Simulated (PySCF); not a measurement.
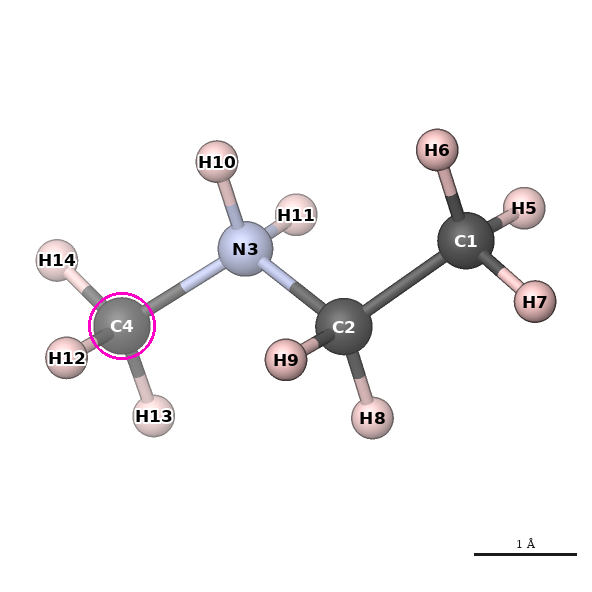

Orthographic view. Atoms fade into the background with distance from the viewer. Charge +1, singlet. The computed structure is the end point of a PBE0-D3(BJ)/def2-SVP optimisation. No frequency run is at hand to confirm it as a minimum.

Question: Name the neighbours of the circled atom.

Answer: The circled atom is C4; it is bonded to N3, H12, H13, H14.

Question: What is the shortest path along bonds from the circled atom to H5?

Answer: C4–N3–C2–C1–H5, 4 bonds; through space the two are 4.18 Å apart.

Question: Of N3 and H11, which is nearer the viewer?

Answer: N3; the bond to H11 points away from the viewer, so it looks shorter than its 1.03 Å.

Question: Which two atoms are farthest apart in space?

Answer: H7 and H14, 5.52 Å.

Timing: the PBE0-D3(BJ)/def2-SVP geometry optimisation behind this (14 atoms in its input) took 12 s (wall time) on one thread (processor not recorded).
